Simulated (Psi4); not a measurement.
# wB97X-V/cc-pVTZ run of NaLi (lithium sodium)

Aim: the energy change on altering one bond length of NaLi (lithium sodium) at wB97X-V/cc-pVTZ, from 2 runs. 

The calculation is run with Psi4 1.11.

## Step 1: The system as given

NaLi: 2 atoms, total charge 0, spin state singlet. As SMILES, `[Li][Na]`. Geometry: the measured bond length.

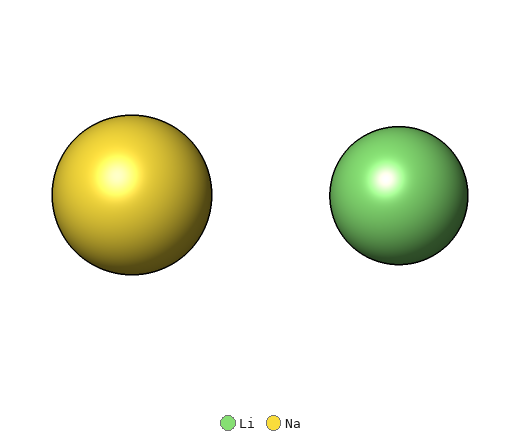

Viewed from a chosen angle; lithium green, sodium yellow.

## Step 2: The energy at wB97X-V/cc-pVTZ

The input, input.dat:

```
memory 1600 mb

molecule molecule1 {
  Li
  Na 1 r2

  r2 = 2.81
  symmetry c1
  no_reorient
  no_com
}

set {
  basis cc-pVTZ
  reference rks
  puream true
  e_convergence 1e-09
  d_convergence 1e-08
  scf_type pk
  dft_radial_points 99
  dft_spherical_points 590
}

energy('wb97x-v')
print_variables()
```

Command:

```console
psi4 -i input.dat -o output.dat -n 1
```

output.dat:

```text
Psi4 1.11 release

   => Loading Basis Set <=

    Name: CC-PVTZ
    Role: ORBITAL
    Keyword: BASIS

         ---------------------------------------------------------
                                   SCF
                              RKS Reference
                        1 Threads,   1525 MiB Core
         ---------------------------------------------------------

  ==> Geometry <==

    Molecular point group: c1
    Full point group: C_inf_v

    Geometry (in Angstrom), charge = 0, multiplicity = 1:

       Center              X                  Y                   Z               Mass
    ------------   -----------------  -----------------  -----------------  -----------------
         LI           0.000000000000     0.000000000000    -2.152960774857     7.016003436600
         NA           0.000000000000     0.000000000000     0.657039225143    22.989769282000

  Running in c1 symmetry.

  Rotational constants: A = ************  B =      0.39716  C =      0.39716 [cm^-1]
  Rotational constants: A = ************  B =  11906.52338  C =  11906.52338 [MHz]
  Nuclear repulsion =    6.214536637761565

  Charge       = 0
  Multiplicity = 1
  Electrons    = 14
  Nalpha       = 7
  Nbeta        = 7

  ==> Algorithm <==

  SCF Algorithm Type is PK.
  DIIS enabled.
  MOM disabled.
  Fractional occupation disabled.
  Guess Type is SAD.
  Energy threshold   = 1.00e-09
  Density threshold  = 1.00e-08
  Integral threshold = 1.00e-12

  ==> Primary Basis <==

  Basis Set: CC-PVTZ
    Blend: CC-PVTZ
    Number of shells: 22
    Number of basis functions: 64
    Number of Cartesian functions: 74
    Spherical Harmonics?: true
    Max angular momentum: 3

  ==> DFT Potential <==

   => LibXC <=

    Version 7.1.2

   => Composite Functional: WB97X-V <=

    wB97X-V Hyb-GGA Exchange-Correlation Functional

    Deriv               =              1
    GGA                 =           TRUE
    Meta                =          FALSE

    Exchange Hybrid     =           TRUE
    MP2 Hybrid          =          FALSE

   => Exchange-Correlation Functionals <=

    1.0000   wB97X-V range-separated functional

   => Exact (HF) Exchange <=

    0.8330            HF,LR [omega = 0.3000]
    0.1670               HF

   => LibXC Density Thresholds  <==

    XC_HYB_GGA_XC_WB97X_V:  1.00E-14

   => VV10 Non-Local Parameters <=

    VV10 B              =     6.0000E+00
    VV10 C              =     1.0000E-02

   => Molecular Quadrature <=

    Radial Scheme          =       TREUTLER
    Pruning Scheme         =           NONE
    Nuclear Scheme         =       TREUTLER

    Blocking Scheme        =         OCTREE
    BS radius alpha        =              1
    Pruning alpha          =              1
    Radial Points          =             99
    Spherical Points       =            590
    Total Points           =         113064
    Total Blocks           =           1059
    Max Points             =            256
    Max Functions          =             64
    Weights Tolerance      =       1.00E-15

  ==> Integral Setup <==

  Using in-core PK algorithm.
   Calculation information:
      Number of atoms:                   2
      Number of AO shells:              22
      Number of primitives:            109
      Number of atomic orbitals:        74
      Number of basis functions:        64

      Integral cutoff                 1.00e-12
      Number of threads:                 1

  Performing in-core PK
  Using 6492720 doubles for integral storage.
  We computed 32131 shell quartets total.
  Whereas there are 32131 unique shell quartets.

  Computing range-separated integrals for PK
  We computed 32131 wK shell quartets total.
  Whereas there are 32131 wK unique shell quartets.

  ==> DiskJK: Disk-Based J/K Matrices <==

    J tasked:                  Yes
    K tasked:                  Yes
    wK tasked:                 Yes
    Omega:               3.000E-01
    Memory [MiB]:              936
    Schwarz Cutoff:          1E-12

  Cached 100.0% of DFT collocation blocks in 0.203 [GiB].

  Minimum eigenvalue in the overlap matrix is 4.4305357083E-04.
  Reciprocal condition number of the overlap matrix is 8.7348585170E-05.
    Using symmetric orthogonalization.

  ==> Pre-Iterations <==

  SCF Guess: Superposition of Atomic Densities via on-the-fly atomic UHF (no occupation information).

   -------------------------
    Irrep   Nso     Nmo
   -------------------------
     A         64      64
   -------------------------
    Total      64      64
   -------------------------

  ==> Iterations <==

                        Total Energy        Delta E     RMS |[F,P]|

   @RKS iter SAD:  -169.52419622058031   -1.69524e+02   0.00000e+00
   @RKS iter   1:  -169.74497031980906   -2.20774e-01   8.99217e-04 ADIIS/DIIS
   @RKS iter   2:  -169.75007973694343   -5.10942e-03   1.67576e-04 ADIIS/DIIS
   @RKS iter   3:  -169.75043470249048   -3.54966e-04   6.47354e-05 DIIS
   @RKS iter   4:  -169.75051210084794   -7.73984e-05   2.18644e-05 DIIS
   @RKS iter   5:  -169.75052264265250   -1.05418e-05   4.09731e-06 DIIS
   @RKS iter   6:  -169.75052305195385   -4.09301e-07   7.06166e-07 DIIS
   @RKS iter   7:  -169.75052306402233   -1.20685e-08   1.47825e-07 DIIS
   @RKS iter   8:  -169.75052306456047   -5.38137e-10   3.10196e-08 DIIS
   @RKS iter   9:  -169.75052306458704   -2.65743e-11   5.55730e-09 DIIS
  Energy and wave function converged.

  ==> Post-Iterations <==

   Electrons on quadrature grid:
      Ntotal   =   14.0000000553 ; deviation = 5.526e-08

    Orbital Energies [Eh]
    ---------------------

    Doubly Occupied:

       1A    -38.523389     2A     -2.327206     3A     -2.107871
       4A     -1.248728     5A     -1.248728     6A     -1.248693
       7A     -0.190627

    Virtual:

       8A     -0.002463     9A      0.018276    10A      0.018276
      11A      0.032534    12A      0.048458    13A      0.048458
      14A      0.052635    15A      0.085290    16A      0.085290
      17A      0.094963    18A      0.098504    19A      0.135208
      20A      0.135208    21A      0.152495    22A      0.162597
      23A      0.162597    24A      0.187930    25A      0.197860
      26A      0.197860    27A      0.229120    28A      0.229120
      29A      0.271483    30A      0.272214    31A      0.272214
      32A      0.276867    33A      0.329649    34A      0.329649
      35A      0.403812    36A      0.436096    37A      0.436096
      38A      0.466134    39A      0.482170    40A      0.482170
      41A      0.492695    42A      0.492695    43A      0.521302
      44A      0.521302    45A      0.537209    46A      0.537210
      47A      0.556415    48A      0.556415    49A      0.562598
      50A      0.612059    51A      0.638963    52A      0.638963
      53A      0.669893    54A      0.669900    55A      0.703831
      56A      0.703835    57A      0.704241    58A      0.706887
      59A      0.706887    60A      0.872113    61A      0.872113
      62A      0.931651    63A      1.800004    64A      2.919122

    Final Occupation by Irrep:
              A
    DOCC [     7 ]
    NA   [     7 ]
    NB   [     7 ]

  @RKS Final Energy:  -169.75052306458704

   => Energetics <=

    Nuclear Repulsion Energy =              6.2145366377615652
    One-Electron Energy =                -250.1363503614117008
    Two-Electron Energy =                  85.9506486482496683
    DFT Exchange-Correlation Energy =     -11.8402719433379744
    Empirical Dispersion Energy =           0.0000000000000000
    VV10 Nonlocal Energy =                  0.0609139541513981
    Total Energy =                       -169.7505230645870142

Computation Completed

Properties will be evaluated at   0.000000,   0.000000,   0.000000 [a0]

Properties computed using the SCF density matrix

 Multipole Moments:

 ------------------------------------------------------------------------------------
     Multipole            Electronic (a.u.)      Nuclear  (a.u.)        Total (a.u.)
 ------------------------------------------------------------------------------------

 L = 1.  Multiply by 2.5417464519 to convert [e a0] to [Debye]
 Dipole X            :         -0.0000000            0.0000000           -0.0000000
 Dipole Y            :         -0.0000000            0.0000000           -0.0000000
 Dipole Z            :         -1.2710944            1.4523474            0.1812530
 Magnitude           :                                                    0.1812530

 ------------------------------------------------------------------------------------

	total time  =         12 seconds =       0.20 minutes

  Variable Map:
  ----------------------------------------------------------------------------
  "CURRENT ENERGY"              =>    -169.750523064587
  "CURRENT REFERENCE ENERGY"    =>    -169.750523064587
  "DD SOLVATION ENERGY"         =>       0.000000000000
  "DFT FUNCTIONAL TOTAL ENERGY" =>    -169.750523064587
  "DFT TOTAL ENERGY"            =>    -169.750523064587
  "DFT VV10 ENERGY"             =>       0.060913954151
  "DFT XC ENERGY"               =>     -11.840271943338
  "GRID ELECTRONS ALPHA"        =>       7.000000027631
  "GRID ELECTRONS BETA"         =>       7.000000027631
  "GRID ELECTRONS TOTAL"        =>      14.000000055263
  "NUCLEAR REPULSION ENERGY"    =>       6.214536637762
  "ONE-ELECTRON ENERGY"         =>    -250.136350361412
  "PCM POLARIZATION ENERGY"     =>       0.000000000000
  "PE ENERGY"                   =>       0.000000000000
  "SCF ITERATION ENERGY"        =>    -169.750523064587
  "SCF ITERATIONS"              =>       9.000000000000
  "SCF TOTAL ENERGY"            =>    -169.750523064587
  "TWO-ELECTRON ENERGY"         =>      85.950648648250
  "XC GRID RADIAL POINTS"       =>      99.000000000000
  "XC GRID SPHERICAL POINTS"    =>     590.000000000000
  "XC GRID TOTAL POINTS"        =>  113064.000000000000

  Array Variable Map:
  ----------------------------------------------------------------------------
  "CURRENT DIPOLE"              =>      -0.000000000000 ... 0.181253010546 1 by 3
  "SCF DIPOLE"                  =>      -0.000000000000 ... 0.181253010546 1 by 3
  "SCF TOTAL ENERGIES"          =>    -169.524196220580 ... -169.750523064587 1 by 10

    Psi4 run time: 0:00:11.70
```

It took 13 s on 1 thread of Intel Xeon Platinum 8488C (Sapphire Rapids), shared host; peak memory 0.98 GiB.

## Step 3: The distorted shape, same level

The input, lina.xyz:

```xyz
2
LiNa
Li     0.000000     0.000000    -3.372000
Na     0.000000     0.000000     2.810000
```

The input, run.py:

```python
import psi4

psi4.set_memory('1600 MB')
psi4.set_num_threads(1)
psi4.core.set_output_file('output.dat', False)

with open('lina.xyz') as f:
    atoms = ''.join(f.readlines()[2:])
mol = psi4.geometry('0 1\n' + atoms + 'symmetry c1')

psi4.set_options({
    'basis': 'cc-pVTZ',
    'reference': 'rks',
    'puream': True,
    'e_convergence': 1e-09,
    'd_convergence': 1e-08,
    'scf_type': 'pk',
    'dft_radial_points': 99,
    'dft_spherical_points': 590,
})

e, wfn = psi4.energy('wb97x-v', molecule=mol, return_wfn=True)
print('E =', round(e, 9))
```

Command:

```console
python run.py
```

output.dat:

```text
=> Loading Basis Set <=

    Name: CC-PVTZ
    Role: ORBITAL
    Keyword: BASIS

         ---------------------------------------------------------
                                   SCF
                              RKS Reference
                        1 Threads,   1525 MiB Core
         ---------------------------------------------------------

  ==> Geometry <==

    Molecular point group: c1
    Full point group: C_inf_v

    Geometry (in Angstrom), charge = 0, multiplicity = 1:

       Center              X                  Y                   Z               Mass
    ------------   -----------------  -----------------  -----------------  -----------------
         LI           0.000000000000     0.000000000000    -4.736513704685     7.016003436600
         NA           0.000000000000     0.000000000000     1.445486295315    22.989769282000

  Running in c1 symmetry.

  Rotational constants: A = ************  B =      0.08206  C =      0.08206 [cm^-1]
  Rotational constants: A = ************  B =   2460.02549  C =   2460.02549 [MHz]
  Nuclear repulsion =    2.824789380800712

  Charge       = 0
  Multiplicity = 1
  Electrons    = 14
  Nalpha       = 7
  Nbeta        = 7

  ==> Algorithm <==

  SCF Algorithm Type is PK.
  DIIS enabled.
  MOM disabled.
  Fractional occupation disabled.
  Guess Type is SAD.
  Energy threshold   = 1.00e-09
  Density threshold  = 1.00e-08
  Integral threshold = 1.00e-12

  ==> Primary Basis <==

  Basis Set: CC-PVTZ
    Blend: CC-PVTZ
    Number of shells: 22
    Number of basis functions: 64
    Number of Cartesian functions: 74
    Spherical Harmonics?: true
    Max angular momentum: 3

  ==> DFT Potential <==

   => LibXC <=

    Version 7.1.2

   => Composite Functional: WB97X-V <=

    wB97X-V Hyb-GGA Exchange-Correlation Functional

    Deriv               =              1
    GGA                 =           TRUE
    Meta                =          FALSE

    Exchange Hybrid     =           TRUE
    MP2 Hybrid          =          FALSE

   => Exchange-Correlation Functionals <=

    1.0000   wB97X-V range-separated functional

   => Exact (HF) Exchange <=

    0.8330            HF,LR [omega = 0.3000]
    0.1670               HF

   => LibXC Density Thresholds  <==

    XC_HYB_GGA_XC_WB97X_V:  1.00E-14

   => VV10 Non-Local Parameters <=

    VV10 B              =     6.0000E+00
    VV10 C              =     1.0000E-02

   => Molecular Quadrature <=

    Radial Scheme          =       TREUTLER
    Pruning Scheme         =           NONE
    Nuclear Scheme         =       TREUTLER

    Blocking Scheme        =         OCTREE
    BS radius alpha        =              1
    Pruning alpha          =              1
    Radial Points          =             99
    Spherical Points       =            590
    Total Points           =         113467
    Total Blocks           =           1146
    Max Points             =            256
    Max Functions          =             64
    Weights Tolerance      =       1.00E-15

  ==> Integral Setup <==

  Using in-core PK algorithm.
   Calculation information:
      Number of atoms:                   2
      Number of AO shells:              22
      Number of primitives:            109
      Number of atomic orbitals:        74
      Number of basis functions:        64

      Integral cutoff                 1.00e-12
      Number of threads:                 1

  Performing in-core PK
  Using 6492720 doubles for integral storage.
  We computed 32108 shell quartets total.
  Whereas there are 32131 unique shell quartets.

  Computing range-separated integrals for PK
  We computed 32108 wK shell quartets total.
  Whereas there are 32131 wK unique shell quartets.

  ==> DiskJK: Disk-Based J/K Matrices <==

    J tasked:                  Yes
    K tasked:                  Yes
    wK tasked:                 Yes
    Omega:               3.000E-01
    Memory [MiB]:              941
    Schwarz Cutoff:          1E-12

  Cached 100.0% of DFT collocation blocks in 0.198 [GiB].

  Minimum eigenvalue in the overlap matrix is 1.2721327775E-03.
  Reciprocal condition number of the overlap matrix is 3.0962674710E-04.
    Using symmetric orthogonalization.

  ==> Pre-Iterations <==

  SCF Guess: Superposition of Atomic Densities via on-the-fly atomic UHF (no occupation information).

   -------------------------
    Irrep   Nso     Nmo
   -------------------------
     A         64      64
   -------------------------
    Total      64      64
   -------------------------

  ==> Iterations <==

                        Total Energy        Delta E     RMS |[F,P]|

   @RKS iter SAD:  -169.50253961689418   -1.69503e+02   0.00000e+00
   @RKS iter   1:  -169.68651288885260   -1.83973e-01   4.14482e-04 ADIIS/DIIS
   @RKS iter   2:  -169.69033176213614   -3.81887e-03   1.37638e-04 ADIIS/DIIS
   @RKS iter   3:  -169.69060993099683   -2.78169e-04   4.64618e-05 DIIS
   @RKS iter   4:  -169.69066732484632   -5.73938e-05   1.77876e-05 DIIS
   @RKS iter   5:  -169.69067734622564   -1.00214e-05   2.46018e-06 DIIS
   @RKS iter   6:  -169.69067751282054   -1.66595e-07   6.76387e-07 DIIS
   @RKS iter   7:  -169.69067752678299   -1.39624e-08   5.88765e-08 DIIS
   @RKS iter   8:  -169.69067752686084   -7.78471e-11   1.46078e-08 DIIS
   @RKS iter   9:  -169.69067752686371   -2.87059e-12   3.01079e-09 DIIS
  Energy and wave function converged.

  ==> Post-Iterations <==

   Electrons on quadrature grid:
      Ntotal   =   13.9999999995 ; deviation = -4.788e-10

    Orbital Energies [Eh]
    ---------------------

    Doubly Occupied:

       1A    -38.575383     2A     -2.376497     3A     -2.155301
       4A     -1.298186     5A     -1.298186     6A     -1.297768
       7A     -0.148523

    Virtual:

       8A     -0.048998     9A      0.016373    10A      0.016373
      11A      0.016585    12A      0.031326    13A      0.031326
      14A      0.038494    15A      0.083322    16A      0.083322
      17A      0.083495    18A      0.106539    19A      0.109394
      20A      0.114409    21A      0.114409    22A      0.153966
      23A      0.153966    24A      0.155445    25A      0.156173
      26A      0.156175    27A      0.169904    28A      0.195274
      29A      0.195276    30A      0.208461    31A      0.208461
      32A      0.249943    33A      0.292595    34A      0.292595
      35A      0.312213    36A      0.409011    37A      0.409011
      38A      0.412406    39A      0.482497    40A      0.482497
      41A      0.487856    42A      0.490974    43A      0.490976
      44A      0.491221    45A      0.491221    46A      0.503147
      47A      0.503147    48A      0.504101    49A      0.504102
      50A      0.506785    51A      0.506785    52A      0.510337
      53A      0.510342    54A      0.516162    55A      0.531471
      56A      0.531471    57A      0.580920    58A      0.673132
      59A      0.673143    60A      0.683026    61A      0.683026
      62A      0.731854    63A      1.541062    64A      2.416888

    Final Occupation by Irrep:
              A
    DOCC [     7 ]
    NA   [     7 ]
    NB   [     7 ]

  @RKS Final Energy:  -169.69067752686371

   => Energetics <=

    Nuclear Repulsion Energy =              2.8247893808007118
    One-Electron Energy =                -242.7471877143572385
    Two-Electron Energy =                  81.9741432445721045
    DFT Exchange-Correlation Energy =     -11.8036185485345584
    Empirical Dispersion Energy =           0.0000000000000000
    VV10 Nonlocal Energy =                  0.0611961106552457
    Total Energy =                       -169.6906775268637091

Computation Completed

Properties will be evaluated at   0.000000,   0.000000,   0.000000 [a0]

Properties computed using the SCF density matrix

 Multipole Moments:

 ------------------------------------------------------------------------------------
     Multipole            Electronic (a.u.)      Nuclear  (a.u.)        Total (a.u.)
 ------------------------------------------------------------------------------------

 L = 1.  Multiply by 2.5417464519 to convert [e a0] to [Debye]
 Dipole X            :          0.0000000            0.0000000            0.0000000
 Dipole Y            :         -0.0000000            0.0000000           -0.0000000
 Dipole Z            :         -2.6105673            3.1951643            0.5845970
 Magnitude           :                                                    0.5845970

 ------------------------------------------------------------------------------------

	total time  =         12 seconds =       0.20 minutes
```

Standard output:

```text
E = -169.690677527
```

Wall time 13 s (1 thread of Intel Xeon Platinum 8488C (Sapphire Rapids), shared host); peak memory 0.98 GiB.

## Step 4: Summary of results

Level: wB97X-V/cc-pVTZ.

| quantity | value |
| --- | --- |
| first shape: total energy | -169.75052 Eh |
| first shape: dipole moment | 0.46 D |
| first shape: HOMO energy | -5.19 eV |
| first shape: LUMO energy | -0.07 eV |
| first shape: HOMO–LUMO gap | 5.12 eV |
| distorted shape: total energy | -169.69068 Eh |
| distorted shape: dipole moment | 1.49 D |
| distorted shape: HOMO energy | -4.04 eV |
| distorted shape: LUMO energy | -1.33 eV |
| distorted shape: HOMO–LUMO gap | 2.71 eV |
| energy change with the Li1–Na2 bond stretched from 2.810 to 6.182 Å | 1.628 eV |

In words: One bond (distorted shape) is far stretched, which a spin-restricted single reference describes badly; a broken-symmetry solution may lie lower. With the Li1–Na2 bond stretched from 2.810 to 6.182 Å the energy rises by 1.63 eV (157 kJ/mol). The first shape isn't relaxed at this level, so the change isn't measured from a minimum. A restricted reference can't describe the breaking bond well at this length.
